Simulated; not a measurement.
**Single-point calculation of C₃H₆S (charge −1)**

System: C₃H₆S, charge −1, multiplicity 2.
Method: HF/pcseg-0, UHF.

The geometry is that of the parent species in another charge or spin state. The geometry comes from this level: PBE0-D4/def2-TZVP.

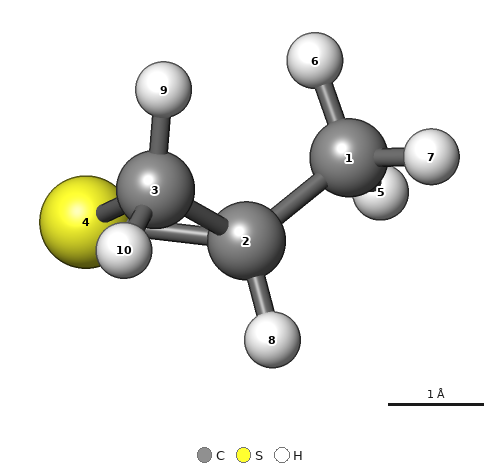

The structure (ball-and-stick view, seen at a tilt; atoms are numbered from 1 in the order of the input). Bond lengths as drawn: C–C 1.48 to 1.50 Å, C–H 1.08 to 1.09 Å and C–S 1.80 to 1.81 Å.

Input
```yaml
crystal:
  periodic: [false, false, false]
  atoms:
    - symbol: C
      position_ang: [-0.771860, 0.975470, 0.157190]
    - symbol: C
      position_ang: [0.084710, -0.040410, -0.537730]
    - symbol: C
      position_ang: [0.907840, -0.984260, 0.246900]
    - symbol: S
      position_ang: [-0.485520, -1.759240, -0.597550]
    - symbol: H
      position_ang: [-1.605710, 1.286790, -0.474650]
    - symbol: H
      position_ang: [-1.181030, 0.564280, 1.081900]
    - symbol: H
      position_ang: [-0.181470, 1.864830, 0.400890]
    - symbol: H
      position_ang: [0.518080, 0.286930, -1.478850]
    - symbol: H
      position_ang: [0.825740, -0.939040, 1.328110]
    - symbol: H
      position_ang: [1.889220, -1.255360, -0.126220]
basis:
  gaussian:
    orbitals: pcseg-0.json
total_charge: -1
magnetization:
  spin_polarized: true
  initial_magnetization: 1
hamiltonian:
  xc: hf
```

Command:
```bash
dft run job.yaml --threads 1 --pin off --max-ram 3480MiB --events-out events.jsonl --progress --plain --runs-dir runs
```

Log
```
Functional definition: HF
  name "HF"
  exchange = exact_x
  correlation = 0
690 factors; integrals over basis functions are off by at most 4.7e-4 eV
mean field evaluation 1: about -13973.4062 eV, gradient 1.6e1 eV
mean field evaluation 2: about -13973.4030 eV, gradient 1.6e1 eV
mean field evaluation 4: about -13975.4384 eV, gradient 2.2e0 eV
mean field evaluation 8: about -13975.6214 eV, gradient 2.7e-1 eV
mean field evaluation 16: about -13974.6887 eV, gradient 5.2e0 eV
mean field evaluation 32: about -13970.9784 eV, gradient 1.9e1 eV
mean field evaluation 64: about -13975.6269 eV, gradient 2.7e-1 eV
mean field -13975.63130748 eV, -513.5949775268 hartree, gradient 3.1e-5 eV, S^2 0.777393; 1 other end points of the search recorded, 0 dependent functions left out
reference -13975.63130748 eV, -513.5949775268 hartree; 21, 20 occupied and 31, 32 virtual orbitals, 690 factors
Total energy: -13975.63130748 eV, -513.5949775268 hartree
```

Key numbers

| quantity | value |
| --- | --- |
| outcome | converged |
| total energy | −513.594978 hartree |
| basis functions | 52 |
| ⟨S²⟩ | 0.777 |
| SCF solution under orbital rotations | stable |
| hardware | 1 thread of Arm Neoverse V2, 24 GiB of memory available, shared host |
| wall time | 1.4 s |
| peak memory | 0.1 GiB |
